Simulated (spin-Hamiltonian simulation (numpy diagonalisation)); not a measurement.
# An aluminium centre: a simulated EPR spectrum

This powder spectrum is simulated, not measured: a spin Hamiltonian for a spin-1/2 centre with an aluminium nucleus with chosen parameters was diagonalised for many field directions at 9.3 GHz.

Parameters: spin S = 1/2; g = 1.9986; A⊥(²⁷Al) = 152 MHz and A∥(²⁷Al) = 268 MHz; line width 3 mT from peak to peak.

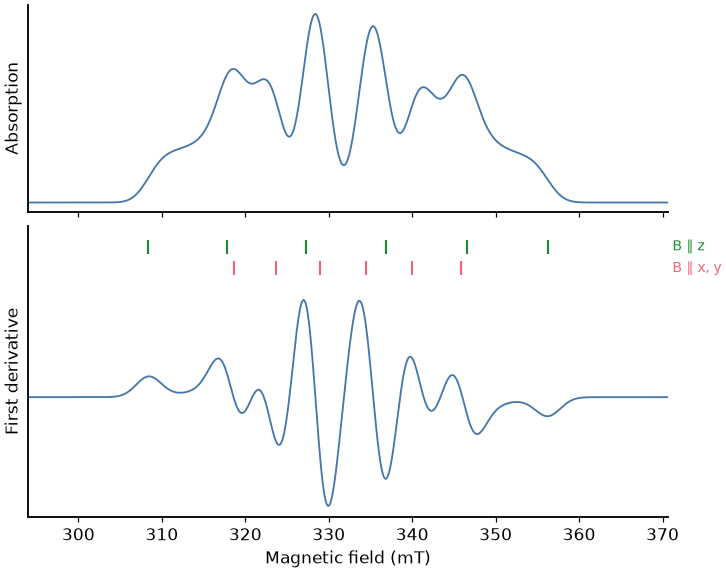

The marks above the curve show where single crystallites absorb with the field along the named axis, the nucleus included.

**How do the six marks for a field along z give the size of the hyperfine constant?** They run from 308.4 to 356.3 mT, 9.58 mT a step on average. With g = 1.999, |A| = g μ_B ΔB / h = 268 MHz.
